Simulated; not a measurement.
# Structure of CsPbCl₃

CsPbCl₃, trigonal, space group R32 (No. 155), a = 7.956 Å and c = 9.744 Å. Cell and atoms were relaxed with PBEsol.

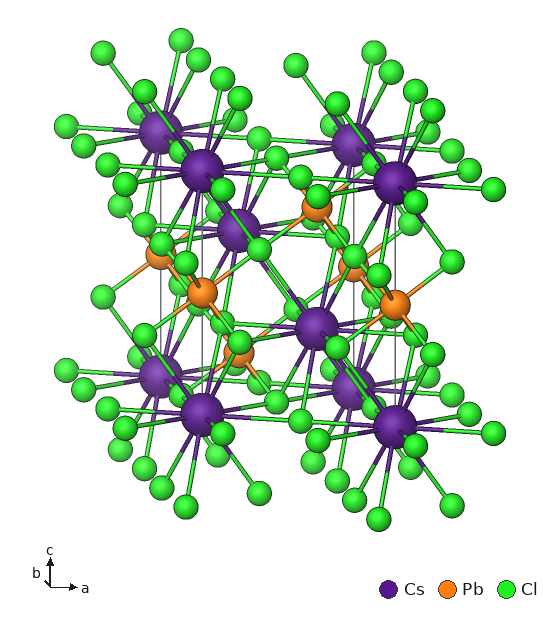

Atoms beyond the cell are drawn where they complete the neighbours of those inside.

**How many Cl atoms surround each Cs, and how are they arranged?** Twelve Cl, at the corners of a cuboctahedron, three at 3.90 Å and nine at 3.98–4.06 Å.

**By how many Cl atoms is Pb surrounded, and in which shape?** Six Cl, at the corners of an octahedron, 2.81 Å away.

The structure was constructed for the calculation and doesn't come from an experiment.

Measured cost: 3 s on 8 threads of AMD EPYC 7R43 (Zen 3), shared host (cell relaxation, PBEsol, CsPbCl3, 5 atoms, k-mesh 4×4×4, cutoff 420 eV).
